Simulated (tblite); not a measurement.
**Nudged elastic band of C2H8NiP2**

System: C2H8NiP2 (Ni(PH3)2(C2H2)).
Method: GFN2-xTB climbing-image nudged elastic band, gas phase (tblite 0.8.0).

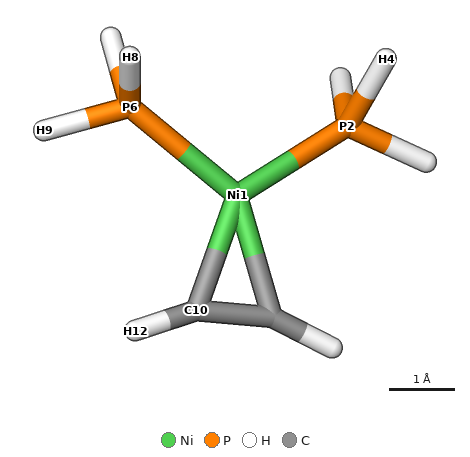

**Figure 1.** The input geometry (stick view, seen at a tilt; atoms are numbered from 1 in the order of the input). Sticks mark near contacts. Bond lengths as drawn: C–C 1.24 Å, C–H 1.07 Å, C–Ni 1.97 Å, H–P 1.39 Å and Ni–P 2.17 Å.

Input
```
{"job": {"xc": "GFN2-xTB", "basis": "xTB", "kind": "neb"}, "charge": 0, "multiplicity": 1}
Ni    -0.163642    -0.291320     0.005369
P      1.990617    -0.071513     0.155348
H      2.911409    -1.102192     0.288244
H      2.567722     0.683255     1.165871
H      2.716477     0.556693    -0.846054
P     -1.108874     1.649364    -0.229189
H     -0.556478     2.683955    -0.970553
H     -1.315207     2.444913     0.887911
H     -2.386586     1.870045    -0.725110
C     -1.623305    -1.615446     0.016743
C     -0.548193    -2.216325     0.167098
H     -2.675312    -1.484880    -0.087443
H      0.112106    -3.040924     0.304217
```

The first line tells a small driver script what to run in tblite; the rest is the geometry in Å.

Run on 1 CPU thread, shared host.

Launched with:
```bash
OMP_NUM_THREADS=1 python <driver script> task.json out
```

Output
```
image   E - E0 / eV
  0       0.0000
  1       0.0906
  2       0.2922
  3       0.4077
  4       0.2864
  5       0.0842
  6       0.0002
```

Summary

| quantity | value |
| --- | --- |
| outcome | converged |
| forward barrier | 0.408 eV |
| wall time | 0.96 s |
| peak memory | 0.19 GiB |

Hardware used: one thread of Arm Neoverse V2. The machine was shared with other jobs.
